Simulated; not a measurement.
**C3H8BFSi: molecular dynamics**

The plan is to follow the molecule's vibrations and see whether its bonds hold. The start is relaxed first. Runs: 144 steps of 0.25 fs at constant energy, with velocities drawn for 500 K; 141 steps of 0.5 fs at constant energy, with velocities drawn for 1000 K. SMILES of the start: CB1CC1(F)[SiH3].

Program: an electronic-structure code. Level of theory: RKS PBE0-D4/STO-3G. These are calculated values, not measurements.

### Step 1. The starting structure

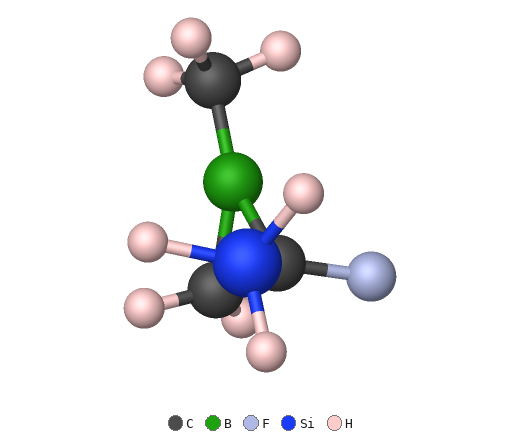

Start, viewed from a free direction; carbon dark grey, boron green, fluorine light blue, silicon blue, hydrogen pink.

Coordinates:

```xyz
14

C    -1.2193   -1.0801    1.5833
B    -0.4905   -0.6851    0.2392
C     0.4798   -1.0360   -0.9974
C     0.0050    0.3229   -0.9536
F    -1.0785    0.5394   -1.8803
Si    1.0352    1.7489   -0.4390
H    -1.0138   -2.0777    1.8707
H    -2.3196   -0.9098    1.3923
H    -0.9457   -0.3270    2.4208
H     1.5685   -1.1459   -0.6274
H     0.0507   -1.7490   -1.6844
H     2.0280    1.2841    0.5829
H     0.1617    2.8327    0.1211
H     1.7256    2.2533   -1.5993
```

### Step 2. Preparing the start

The input, input.yaml:

```yaml
crystal:
  periodic: [false, false, false]
  atoms:
    - { symbol: C, position_ang: [-1.2193, -1.0801, 1.5833] }
    - { symbol: B, position_ang: [-0.4905, -0.6851, 0.2392] }
    - { symbol: C, position_ang: [0.4798, -1.036, -0.9974] }
    - { symbol: C, position_ang: [0.005, 0.3229, -0.9536] }
    - { symbol: F, position_ang: [-1.0785, 0.5394, -1.8803] }
    - { symbol: Si, position_ang: [1.0352, 1.7489, -0.439] }
    - { symbol: H, position_ang: [-1.0138, -2.0777, 1.8707] }
    - { symbol: H, position_ang: [-2.3196, -0.9098, 1.3923] }
    - { symbol: H, position_ang: [-0.9457, -0.327, 2.4208] }
    - { symbol: H, position_ang: [1.5685, -1.1459, -0.6274] }
    - { symbol: H, position_ang: [0.0507, -1.749, -1.6844] }
    - { symbol: H, position_ang: [2.028, 1.2841, 0.5829] }
    - { symbol: H, position_ang: [0.1617, 2.8327, 0.1211] }
    - { symbol: H, position_ang: [1.7256, 2.2533, -1.5993] }
basis:
  gaussian: { orbitals: STO-3G }
hamiltonian:
  xc: pbe0
  dispersion: d4
relax:
  f_tol: 0.02
  max_steps: 40
```

Run with:

```sh
> dft run input.yaml --threads 1 --pin off --max-ram 2048MiB --backend cpu --events-out ev --progress --plain --runs-dir out
```

Log, shortened:

```text
Warning: RAYON_NUM_THREADS=1 ignored (pool sized by the plan → 1); use --threads N
[...]
Functional definition: PBE0
[...]
614 factors; integrals over basis functions are off by at most 2.2e-5 eV
[...]
mean field -14322.28712294 eV, -526.3343437730 hartree, gradient 1.4e-5 eV, S^2 0.000000; 0 other end points of the search recorded, 0 dependent functions left out
[...]
reference -14322.28714253 eV, -526.3343444931 hartree; 27, 27 occupied and 15, 15 virtual orbitals, 614 factors
relax step   1: F+E_penalty+E_count = -14322.53618990 eV  Δ(F+E_penalty+E_count) = +0.000e0 eV  max|allowed force component| = 4.797e0 eV/Å  Δτ_max = 0.0000 Å  (24 SCF iters, accepted)
[...]
relax step   3: F+E_penalty+E_count = -14323.62859004 eV  Δ(F+E_penalty+E_count) = -9.668e-2 eV  max|allowed force component| = 6.667e-1 eV/Å  Δτ_max = 0.0784 Å  (27 SCF iters, accepted)
[...]
relax step   5: F+E_penalty+E_count = -14323.66254612 eV  Δ(F+E_penalty+E_count) = -1.266e-2 eV  max|allowed force component| = 2.759e-1 eV/Å  Δτ_max = 0.1271 Å  (25 SCF iters, accepted)
[...]
relax step   7: F+E_penalty+E_count = -14323.66930217 eV  Δ(F+E_penalty+E_count) = -1.112e-3 eV  max|allowed force component| = 4.863e-2 eV/Å  Δτ_max = 0.0109 Å  (21 SCF iters, accepted)
[...]
relax step   9: F+E_penalty+E_count = -14323.67075818 eV  Δ(F+E_penalty+E_count) = -1.044e-3 eV  max|allowed force component| = 3.879e-2 eV/Å  Δτ_max = 0.0784 Å  (25 SCF iters, accepted)
[...]
reference -14323.42074201 eV, -526.3760035055 hartree; 27, 27 occupied and 15, 15 virtual orbitals, 614 factors
Total energy: -14323.67127477 eV, -526.3852104148 hartree
Atom 0 at    -1.208252    -1.090284     1.542787 Å, force     0.006272     0.003586     0.004984 eV/Å
Atom 1 at    -0.423653    -0.666995     0.274809 Å, force    -0.010063    -0.017903    -0.000763 eV/Å
Atom 2 at     0.497116    -1.048459    -0.891391 Å, force     0.015844     0.010616     0.002498 eV/Å
Atom 3 at    -0.176924     0.361600    -0.850809 Å, force     0.000945     0.008322    -0.000817 eV/Å
Atom 4 at    -1.145129     0.683678    -1.815894 Å, force     0.001695    -0.003455    -0.001662 eV/Å
Atom 5 at     1.025009     1.763867    -0.438749 Å, force     0.016840     0.009574    -0.000890 eV/Å
Atom 6 at    -0.980296    -2.102766     1.896189 Å, force    -0.000932     0.002259     0.000344 eV/Å
Atom 7 at    -2.290754    -1.021305     1.359214 Å, force     0.001563    -0.000407    -0.000279 eV/Å
Atom 8 at    -0.996141    -0.386064     2.361569 Å, force    -0.001334     0.000576    -0.002967 eV/Å
Atom 9 at     1.588028    -1.099370    -0.853664 Å, force    -0.005270    -0.001659    -0.001019 eV/Å
Atom 10 at     0.079944    -1.785753    -1.588400 Å, force    -0.007848     0.001187    -0.000008 eV/Å
Atom 11 at     1.863433     1.345192     0.660363 Å, force    -0.014378     0.005694    -0.015074 eV/Å
Atom 12 at     0.292809     2.946323    -0.050908 Å, force     0.008945    -0.015251    -0.003649 eV/Å
Atom 13 at     1.861910     2.071035    -1.576217 Å, force    -0.012279    -0.003139     0.019302 eV/Å
Dipole moment:     0.076055    -0.028798     0.212468 e Å
```

Run time: 52 s. Hardware: 1 thread of an x86-64 CPU, shared host; peak memory 0.17 GiB.

The steps of the relaxation:

```csv
step,energy from step 1 (eV),largest force component (eV/Å)
1,0.0000,4.7973
2,-0.9957,1.4515
3,-1.0924,0.6667
4,-1.1137,0.2349
5,-1.1264,0.2759
6,-1.1320,0.1420
7,-1.1331,0.0486
8,-1.1335,0.0269
9,-1.1346,0.0388
10,-1.1348,0.0364
11,-1.1351,0.0193
```

Step 1 is the start.

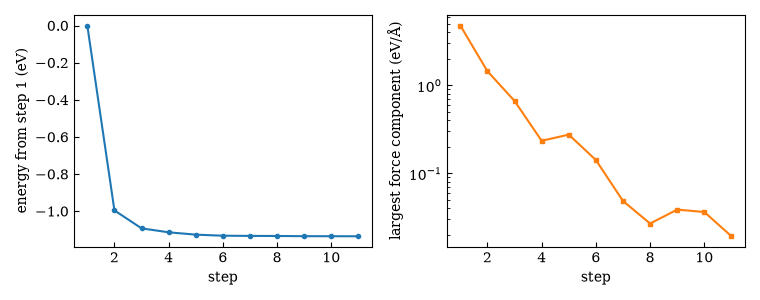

How energy and force went from step to step.

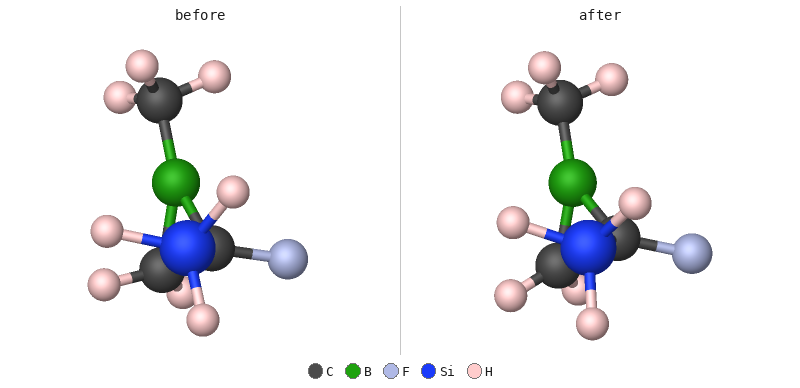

Before and after, at one scale.

After: Bond lengths: C1–B2 1.550 Å, B2–C3 1.534 Å, B2–C4 1.545 Å, C3–C4 1.563 Å, C4–F5 1.404 Å, C4–Si6 1.892 Å, C1–H7 1.096 Å, C1–H8 1.100 Å, C1–H9 1.101 Å, C3–H10 1.093 Å, C3–H11 1.097 Å, Si6–H12 1.444 Å, Si6–H13 1.444 Å, Si6–H14 1.445 Å. Angles (14 of 27 angles, heavy atoms first): C1–B2–C3 149.1°, C1–B2–C4 149.2°, C3–B2–C4 61.0°, B2–C3–C4 59.8°, B2–C4–C3 59.1°, B2–C4–F5 122.9°, B2–C4–Si6 115.9°, C3–C4–F5 119.1°, C3–C4–Si6 113.6°, F5–C4–Si6 114.7°, B2–C1–H7 114.2°, B2–C1–H8 110.1°, B2–C1–H9 109.7°, B2–C3–H10 125.8°.

### Step 3. Run 1

144 steps of 0.25 fs at constant energy, with velocities drawn for 500 K, from the relaxed start. H is given a mass of 3.016 u.

The input, input.yaml:

```yaml
crystal:
  periodic: [false, false, false]
  atoms:
    - { symbol: C, position_ang: [-1.208252, -1.090284, 1.542787] }
    - { symbol: B, position_ang: [-0.423653, -0.666995, 0.274809] }
    - { symbol: C, position_ang: [0.497116, -1.048459, -0.891391] }
    - { symbol: C, position_ang: [-0.176924, 0.3616, -0.850809] }
    - { symbol: F, position_ang: [-1.145129, 0.683678, -1.815894] }
    - { symbol: Si, position_ang: [1.025009, 1.763867, -0.438749] }
    - { symbol: H, position_ang: [-0.980296, -2.102766, 1.896189] }
    - { symbol: H, position_ang: [-2.290754, -1.021305, 1.359214] }
    - { symbol: H, position_ang: [-0.996141, -0.386064, 2.361569] }
    - { symbol: H, position_ang: [1.588028, -1.09937, -0.853664] }
    - { symbol: H, position_ang: [0.079944, -1.785753, -1.5884] }
    - { symbol: H, position_ang: [1.863433, 1.345192, 0.660363] }
    - { symbol: H, position_ang: [0.292809, 2.946323, -0.050908] }
    - { symbol: H, position_ang: [1.86191, 2.071035, -1.576217] }
basis:
  gaussian: { orbitals: STO-3G }
hamiltonian:
  xc: pbe0
  dispersion: d4
md:
  timestep: 0.25
  n_steps: 144
  ensemble: nve
  temperature: 500.0
  initial_velocities: maxwell_boltzmann
  seed: 861562
  masses: [{ species: H, mass: 3.016 }]
```

Run with:

```sh
> dft run input.yaml --threads 1 --pin off --max-ram 2048MiB --backend cpu --events-out ev --progress --plain --runs-dir out
```

Log, shortened:

```text
Warning: RAYON_NUM_THREADS=1 ignored (pool sized by the plan → 1); use --threads N
[...]
[... 1 set-up line as earlier in the session ...]
[...]
612 factors; integrals over basis functions are off by at most 2.2e-5 eV
[...]
mean field -14323.42073555 eV, -526.3760032683 hartree, gradient 1.4e-5 eV, S^2 0.000000; 0 other end points of the search recorded, 0 dependent functions left out
[...]
reference -14323.42075529 eV, -526.3760039937 hartree; 27, 27 occupied and 15, 15 virtual orbitals, 612 factors
md step     0: t =     0.00 fs  T =   500.0 K  F+E_penalty+E_count = -14323.67126831 eV  E_kin = 0.775560 eV  conserved = -14322.89570832 eV  (24 SCF iters)
[...]
md step    17: t =     4.25 fs  T =   227.9 K  F+E_penalty+E_count = -14323.24845709 eV  E_kin = 0.353430 eV  conserved = -14322.89502681 eV  (21 SCF iters)
[...]
md step    34: t =     8.50 fs  T =   329.7 K  F+E_penalty+E_count = -14323.40698434 eV  E_kin = 0.511475 eV  conserved = -14322.89550958 eV  (22 SCF iters)
[...]
md step    51: t =    12.75 fs  T =   237.9 K  F+E_penalty+E_count = -14323.26427805 eV  E_kin = 0.369040 eV  conserved = -14322.89523835 eV  (22 SCF iters)
[...]
md step    68: t =    17.00 fs  T =   242.2 K  F+E_penalty+E_count = -14323.27095677 eV  E_kin = 0.375685 eV  conserved = -14322.89527164 eV  (22 SCF iters)
md step    69: t =    17.25 fs  T =   244.1 K  F+E_penalty+E_count = -14323.27381927 eV  E_kin = 0.378566 eV  conserved = -14322.89525310 eV  (22 SCF iters)
md step    70: t =    17.50 fs  T =   246.7 K  F+E_penalty+E_count = -14323.27789867 eV  E_kin = 0.382663 eV  conserved = -14322.89523526 eV  (25 SCF iters)
```

### Step 4. The log goes on: dynamics from the start

The log, continued, shortened:

```text
md step    71: t =    17.75 fs  T =   250.3 K  F+E_penalty+E_count = -14323.28348429 eV  E_kin = 0.388265 eV  conserved = -14322.89521964 eV  (22 SCF iters)
[...]
md step    89: t =    22.25 fs  T =   395.3 K  F+E_penalty+E_count = -14323.50882631 eV  E_kin = 0.613229 eV  conserved = -14322.89559715 eV  (22 SCF iters)
[...]
md step   107: t =    26.75 fs  T =   233.3 K  F+E_penalty+E_count = -14323.25704932 eV  E_kin = 0.361940 eV  conserved = -14322.89510905 eV  (21 SCF iters)
[...]
md step   125: t =    31.25 fs  T =   368.6 K  F+E_penalty+E_count = -14323.46725457 eV  E_kin = 0.571719 eV  conserved = -14322.89553550 eV  (21 SCF iters)
[...]
md step   143: t =    35.75 fs  T =   205.3 K  F+E_penalty+E_count = -14323.21367479 eV  E_kin = 0.318457 eV  conserved = -14322.89521802 eV  (21 SCF iters)
[...]
Atom 4 at    -1.095286     0.725766    -1.983757 Å, force    -0.164812     0.051245     0.493940 eV/Å
Atom 5 at     0.977290     1.686150    -0.378846 Å, force     0.517964     0.812256     3.223075 eV/Å
Atom 6 at    -0.608886    -1.932919     2.031097 Å, force     0.351543    -0.968255     0.182406 eV/Å
Atom 7 at    -2.138089    -1.193335     1.474879 Å, force     0.397684     0.065648     0.285094 eV/Å
Atom 8 at    -0.887598    -0.229104     2.341849 Å, force    -0.358139    -0.321112    -0.314481 eV/Å
Atom 9 at     1.467247    -1.138326    -0.969390 Å, force     1.581828    -0.157005    -0.115516 eV/Å
Atom 10 at    -0.092146    -1.778882    -1.507914 Å, force    -0.572463    -0.906041    -0.966087 eV/Å
Atom 11 at     1.456663     1.344374     1.073690 Å, force    -0.392394     0.154156    -2.515177 eV/Å
Atom 12 at     0.299461     2.950824    -0.090578 Å, force     0.078162    -0.375661    -0.560400 eV/Å
Atom 13 at     2.076379     1.916681    -1.294636 Å, force    -0.051052    -0.212175     0.093264 eV/Å
Dipole moment:     0.084567    -0.041274     0.153859 e Å
```

Run time: 13 min. Hardware: 1 thread of an x86-64 CPU, shared host; peak memory 0.13 GiB.

### Step 5. The trajectory

One step in 8; energies are changes from step 0:

```csv
time (fs),T (K),potential energy change (meV/atom),total energy change (meV/atom)
0.0,500,0.0,0.00
2.0,393,11.9,0.02
4.0,236,29.3,0.05
6.0,251,27.7,0.03
8.0,325,19.4,0.01
10.0,307,21.4,0.02
12.0,250,27.7,0.03
14.0,233,29.6,0.03
16.0,239,29.0,0.03
18.0,255,27.2,0.04
20.0,335,18.3,0.03
22.0,397,11.4,0.01
24.0,320,20.0,0.03
26.0,231,29.8,0.04
28.0,279,24.5,0.03
30.0,367,14.8,0.01
32.0,345,17.2,0.02
34.0,248,27.9,0.03
36.0,205,32.8,0.03
```

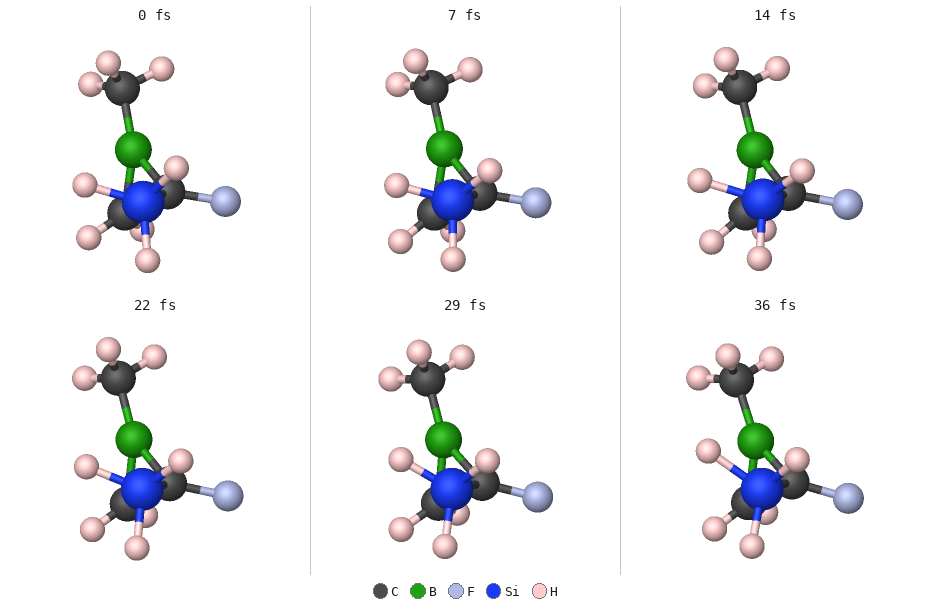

The system at six times, viewed from a free direction. Sticks join atoms within a bonding distance in each frame.

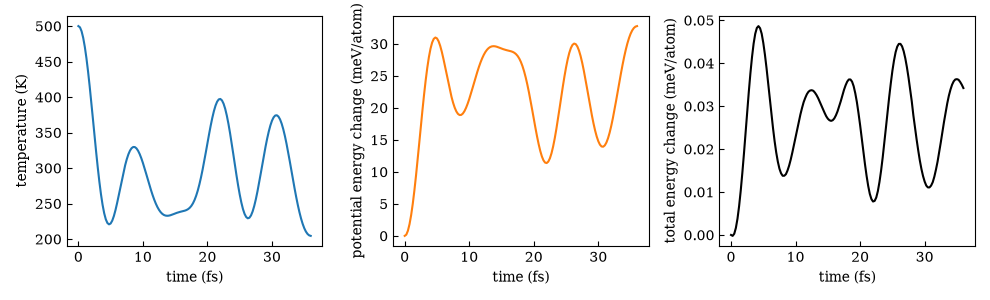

Traces against time; each panel has its own scale.

### Step 6. Frames from the trajectory

Positions (Å) and forces (eV/Å):

```xyz
14
time_fs=5.2 T=226 dE=0.4256
C    -1.188   -1.085    1.570   -0.740    1.663   -0.137
B    -0.445   -0.642    0.287    1.196    0.158   -1.638
C     0.503   -1.070   -0.895   -1.488    1.821    0.581
C    -0.192    0.389   -0.899    1.315   -2.117    2.343
F    -1.134    0.689   -1.836   -1.027    0.402   -1.205
Si    1.018    1.758   -0.407   -1.565    0.486   -3.387
H    -0.931   -2.048    1.923    0.390   -1.757    0.318
H    -2.280   -1.062    1.354    0.454    0.086    0.395
H    -0.976   -0.403    2.421   -0.348    0.040   -0.531
H     1.577   -1.127   -0.936    0.769    0.153    0.363
H     0.093   -1.769   -1.608   -0.559   -0.582   -0.304
H     1.795    1.309    0.587    1.742   -0.937    2.789
H     0.266    2.935   -0.129   -0.101    0.466    0.405
H     1.901    2.021   -1.521   -0.038    0.117    0.008
14
time_fs=10.2 T=300 dE=0.3107
C    -1.179   -1.056    1.593    1.373   -2.227   -0.244
B    -0.442   -0.617    0.269    0.420   -0.469    0.193
C     0.485   -1.061   -0.891    0.606    0.080   -1.343
C    -0.184    0.377   -0.904    0.161   -0.914    0.794
F    -1.135    0.698   -1.869   -0.174    0.109   -0.328
Si    1.002    1.756   -0.400    0.684   -0.723   -0.095
H    -0.864   -2.098    1.962   -0.524    1.571   -0.880
H    -2.245   -1.094    1.377   -0.557    0.152    0.254
H    -0.982   -0.411    2.445   -0.194    0.726    0.135
H     1.607   -1.142   -0.984   -1.202    0.296    0.648
H     0.069   -1.787   -1.640   -0.090    0.528    0.872
H     1.835    1.220    0.694   -0.703    0.622   -0.207
H     0.236    2.955   -0.172    0.167    0.061    0.405
H     1.936    1.983   -1.469    0.035    0.189   -0.204
14
time_fs=15.5 T=238 dE=0.4072
C    -1.146   -1.061    1.611    0.027    0.455   -0.811
B    -0.430   -0.602    0.254   -0.330   -1.309    1.795
C     0.475   -1.047   -0.911    0.128   -0.354   -0.584
C    -0.174    0.348   -0.894   -1.348    1.379   -1.588
F    -1.137    0.709   -1.907    0.988   -0.375    1.025
Si    0.990    1.747   -0.395    1.485   -0.851    1.503
H    -0.826   -2.055    1.943    0.097   -0.075   -0.050
H    -2.238   -1.115    1.424    0.307    0.083    0.117
H    -1.004   -0.369    2.468    0.006   -0.064   -0.566
H     1.561   -1.133   -0.984    0.095    0.112    0.382
H     0.030   -1.773   -1.612   -0.214    0.104    0.285
H     1.830    1.173    0.802   -1.601    1.313   -1.644
H     0.218    2.980   -0.185    0.457   -0.554    0.258
H     1.975    1.958   -1.430   -0.095    0.137   -0.122
14
time_fs=20.5 T=360 dE=0.2179
C    -1.114   -1.059    1.613   -1.038    1.770   -0.543
B    -0.423   -0.614    0.274   -0.028   -0.318   -0.218
C     0.466   -1.038   -0.940   -0.964    0.504    1.350
C    -0.189    0.343   -0.911   -1.204    1.220   -0.688
F    -1.128    0.715   -1.931    0.829   -0.383    1.016
Si    0.990    1.732   -0.380    0.414   -0.182   -0.286
H    -0.782   -2.019    1.921    0.581   -1.350    0.741
H    -2.215   -1.129    1.476    0.415   -0.014   -0.261
H    -1.024   -0.330    2.451    0.382   -0.364   -0.543
H     1.526   -1.117   -0.953    1.323   -0.177   -0.075
H    -0.025   -1.755   -1.565   -0.396   -0.846   -0.707
H     1.708    1.226    0.789   -0.368    0.450   -0.128
H     0.236    2.964   -0.175    0.294   -0.359    0.210
H     2.003    1.946   -1.402   -0.239    0.050    0.132
14
time_fs=25.8 T=235 dE=0.4109
C    -1.095   -1.033    1.605    0.825   -2.572    0.460
B    -0.417   -0.633    0.288   -0.104    1.160   -2.122
C     0.443   -1.023   -0.947    0.602   -0.939    0.534
C    -0.227    0.362   -0.941    0.510   -0.216    1.665
F    -1.109    0.716   -1.945   -0.486    0.107   -0.260
Si    0.993    1.715   -0.368   -1.324    0.411   -3.023
H    -0.702   -2.054    1.946   -0.594    1.698   -0.083
H    -2.168   -1.145    1.508   -0.745   -0.120   -0.547
H    -1.012   -0.308    2.398    0.588    0.577    0.637
H     1.565   -1.112   -0.927   -1.244   -0.118   -0.407
H    -0.103   -1.787   -1.557    0.792    0.428    0.286
H     1.558    1.312    0.785    1.379   -0.932    2.685
H     0.276    2.922   -0.146   -0.245    0.517    0.122
H     2.016    1.937   -1.363    0.046    0.001    0.054
14
time_fs=30.8 T=374 dE=0.1949
C    -1.067   -1.046    1.605   -0.447    0.547    0.222
B    -0.415   -0.628    0.261   -0.845    0.815   -0.485
C     0.429   -1.025   -0.942    0.186   -0.628   -0.185
C    -0.254    0.378   -0.939    1.377   -0.940    1.536
F    -1.096    0.719   -1.960   -1.063    0.341   -0.749
Si    0.987    1.701   -0.377   -0.293   -0.152    1.014
H    -0.661   -1.987    1.973    0.083   -0.202    0.351
H    -2.164   -1.168    1.499    0.351   -0.005   -0.178
H    -0.958   -0.257    2.381    0.167   -0.401   -0.338
H     1.528   -1.119   -0.932   -0.463   -0.152   -0.385
H    -0.123   -1.795   -1.537    0.757    0.451    0.219
H     1.500    1.337    0.946    0.111   -0.165   -0.625
H     0.299    2.918   -0.111   -0.308    0.526   -0.191
H     2.032    1.929   -1.323    0.388   -0.035   -0.205
14
time_fs=36.0 T=205 dE=0.4588
C    -1.045   -1.049    1.607   -0.358    1.726   -0.726
B    -0.432   -0.607    0.225   -1.002   -0.764    2.167
C     0.416   -1.036   -0.938   -0.354    1.019    0.300
C    -0.258    0.377   -0.911    0.327   -0.124   -1.547
F    -1.095    0.726   -1.984   -0.165    0.051    0.494
Si    0.977    1.686   -0.379    0.518    0.812    3.223
H    -0.609   -1.933    2.031    0.351   -0.968    0.182
H    -2.138   -1.193    1.475    0.398    0.066    0.285
H    -0.888   -0.229    2.342   -0.358   -0.321   -0.315
H     1.467   -1.138   -0.969    1.582   -0.157   -0.116
H    -0.092   -1.779   -1.508   -0.573   -0.906   -0.966
H     1.457    1.344    1.074   -0.392    0.154   -2.515
H     0.299    2.951   -0.091    0.078   -0.376   -0.560
H     2.076    1.917   -1.295   -0.051   -0.212    0.093
```

On run 1: The temperature starts at 500 K and averages 305 K in the second half, where it ranges from 205 to 397 K. About half is expected from a start at a minimum: kinetic energy passes into potential energy until both shares match. The total energy strays from its start by at most 0.05 meV/atom, 0.1 % of the mean kinetic energy, so a step of 0.25 fs is short enough over this time. The bonds all hold.

[end of part 1 of 2]
